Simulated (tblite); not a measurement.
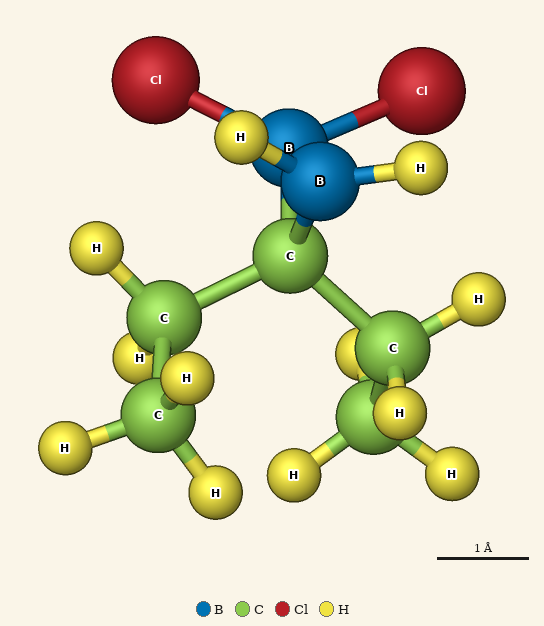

The structure (ball-and-stick view, seen at a tilt). Bond lengths as drawn: B–C 1.59 to 1.60 Å, B–Cl 1.72 Å, B–H 1.17 Å, C–C 1.52 to 1.55 Å and C–H 1.09 Å.

# Run report: C5H12B2Cl2, frequency calculation

The run: frequency calculation of C5H12B2Cl2, SMILES BC(CC)(CC)B(Cl)Cl. Method and program: GFN2-xTB harmonic vibrations, gas phase (tblite 0.8.0).

It belongs to a series of runs on one base structure; here: H on C replaced by BCl2.

The input:
```
{"job": {"kind": "ir", "xc": "GFN2-xTB", "basis": "xTB"}, "charge": 0, "multiplicity": 1}
B      0.955464     1.284805    -1.461423
C      0.062179     0.581478    -0.352071
C      0.941998    -0.101810     0.724583
C      1.765352    -1.261653     0.175172
C     -0.948191    -0.408427    -0.988975
C     -1.900944    -1.050826     0.014965
B     -0.703430     1.853724     0.254825
Cl    -2.077688     2.530111    -0.532666
Cl    -0.154727     2.645123     1.679600
H      0.549848     1.400817    -2.549780
H      2.002118     1.717524    -1.178159
H      0.320722    -0.458601     1.547719
H      1.624438     0.642958     1.135016
H      2.446187    -1.626524     0.941226
H      1.132100    -2.090135    -0.129876
H      2.350191    -0.938729    -0.683603
H     -0.398493    -1.189937    -1.513986
H     -1.537067     0.129586    -1.732636
H     -2.434607    -0.289336     0.580300
H     -2.632409    -1.660958    -0.510645
H     -1.371962    -1.692247     0.714689
```

The first line tells a small driver script what to run in tblite; the rest is the geometry in Å.

Run on 1 CPU thread, shared host.

Launched with:
```bash
OMP_NUM_THREADS=1 python <driver script> task.json out
```

The program's output:
```
mode    cm-1     km/mol
  1      30.8      0.08
  2      91.3      0.04
  3     101.2      0.41
  4     132.8      0.97
  5     147.7      0.21
  6     180.4      4.28
  7     200.8      0.06
  8     225.4      0.79
  9     231.0      1.46
 10     246.4      0.88
 11     306.8      1.18
 12     330.6      0.07
 13     352.6      1.08
 14     383.4      0.55
 15     393.9      5.60
 16     494.7      4.12
 17     572.2      3.63
 18     757.3     80.51
 19     766.4     31.17
 20     801.1     47.96
 21     806.5     14.93
 22     819.5      5.34
 23     833.8     41.80
 24     925.1    276.26
 25     976.9      0.76
 26     982.4     39.24
 27    1057.6     20.72
 28    1079.1      3.97
 29    1098.4      2.16
 30    1110.8     39.27
 31    1165.6     19.41
 32    1173.0     17.01
 33    1200.0     45.89
 34    1265.1      3.00
 35    1272.5      4.10
 36    1330.9      5.23
 37    1341.3      1.10
 38    1410.8      3.27
 39    1415.4      4.96
 40    1489.3      4.72
 41    1491.2      2.66
 42    1498.5      3.31
 43    1503.0      1.57
 44    1514.3      0.95
 45    1517.7      2.33
 46    2654.7     65.90
 47    2694.0     94.64
 48    2978.9     20.64
 49    2986.4     29.36
 50    2999.5     27.29
 51    3002.6     20.67
 52    3029.3     54.66
 53    3031.0     38.86
 54    3033.4      6.15
 55    3033.6     70.95
 56    3047.0     26.58
 57    3048.5     28.68
```

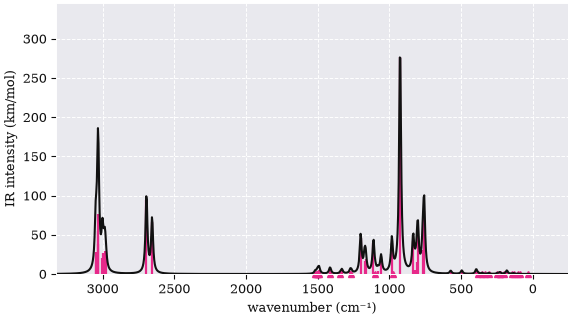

Harmonic infrared spectrum, unscaled: sticks (degenerate modes added up, dark ones marked on the axis) with a Lorentzian envelope of 16 cm⁻¹ full width, scaled to the tallest stick. 57 modes from 31 to 3048 cm⁻¹, none imaginary. The strongest line is at 925 cm⁻¹ (276 km/mol).

Results in brief:

| quantity | value |
| --- | --- |
| outcome | converged |
| total energy | −774.0729 eV |
| zero-point energy | 103.7360 kcal/mol |
| wall time | 1.8 s |
| peak memory | 0.18 GiB |

Hardware used: one thread of Arm Neoverse N1. The machine was shared with other jobs.
